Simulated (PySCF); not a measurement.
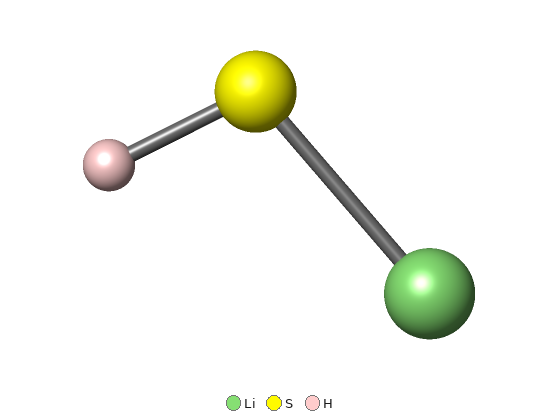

Rendered structure (ball-and-stick style).

The computed structure is the end point of a GFN2-xTB optimisation. No frequency run is at hand to confirm it as a minimum.

Description:

It has 3 atoms: 1 hydrogen, 1 lithium and 1 sulfur (HLiS). As SMILES it reads `[Li][SH]`. The point group is Cs. Coordination: 1 S bent.

More results for the same structure follow; atom numbers are the same in all pictures, views and colours differ.

Dipole moment

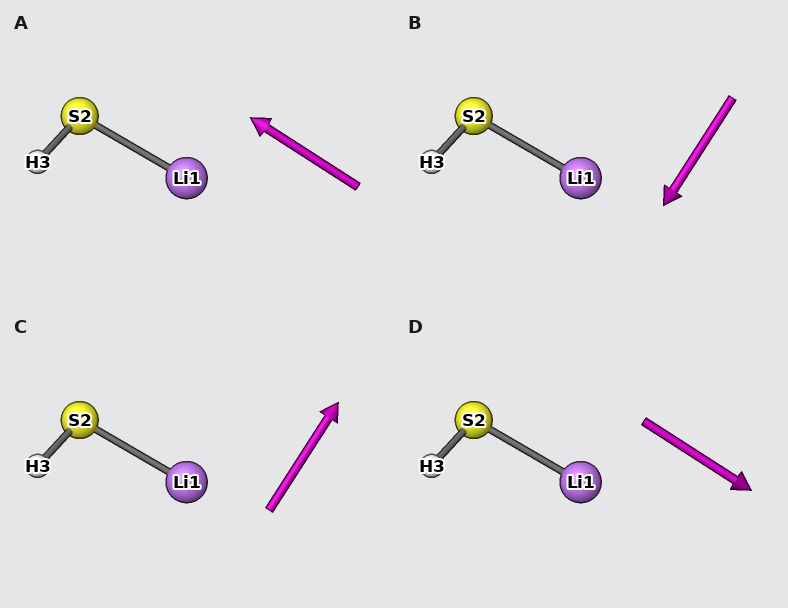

The same molecule four times, each with an arrow. No frequency run is at hand to confirm it as a minimum. Method: CAM-B3LYP/def2-SVPD, gas phase (PySCF 2.14.0).

**Which arrow points along the dipole moment, from the negative to the positive end?**

D. The dipole moment is 6.96 D; it points from the side of H3 to the side of Li1 (the outermost atoms at the two ends).

Polarisability

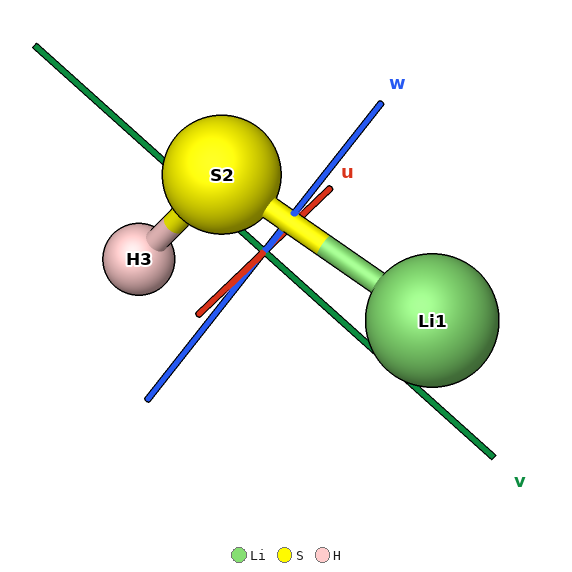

The lines u, v and w are the principal axes of the static dipole polarisability. No frequency run is at hand to confirm it as a minimum. Level of theory: CAM-B3LYP/def2-SVPD (PySCF 2.14.0).

**Along which axis is the molecule most polarisable, and along which least?**

Most along v (in the molecular plane, nearly parallel to the Li1–S2 bond), least along w (in the molecular plane, nearly parallel to the S2–H3 bond).

**Give the three principal values.**

u 40.3, v 42.1, w 33.0 bohr³; mean 38.5, anisotropy 8.4 bohr³.

Excitation

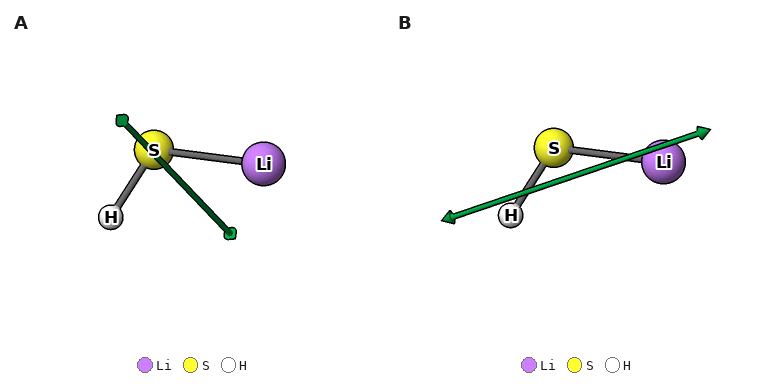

The double arrows show the directions of two transition dipoles from the ground state (lengths mean nothing). No frequency run is at hand to confirm it as a minimum. Level of theory: TDDFT CAM-B3LYP/def2-SVPD, vertical, gas phase, core orbitals frozen in the response (PySCF 2.14.0).

**One belongs to singlet state 4 and one to singlet state 7. Which is which?**

A: state 7, 5.54 eV (224 nm), oscillator strength 0.049, mainly HOMO−1 → LUMO+2 (weight 0.91); polarised normal to the molecular plane.
B: state 4, 5.13 eV (241 nm), oscillator strength 0.053, mainly HOMO → LUMO+2 (weight 0.66); polarised in the molecular plane.

The geometry is semi-empirical. Around Li such bond lengths and angles can be off by a tenth of an ångström or more and by several degrees, and values that hang on the shape move with them.

The TDDFT CAM-B3LYP/def2-SVPD run behind this (3 atoms in its input) took 0.8 s on one thread (processor not recorded).
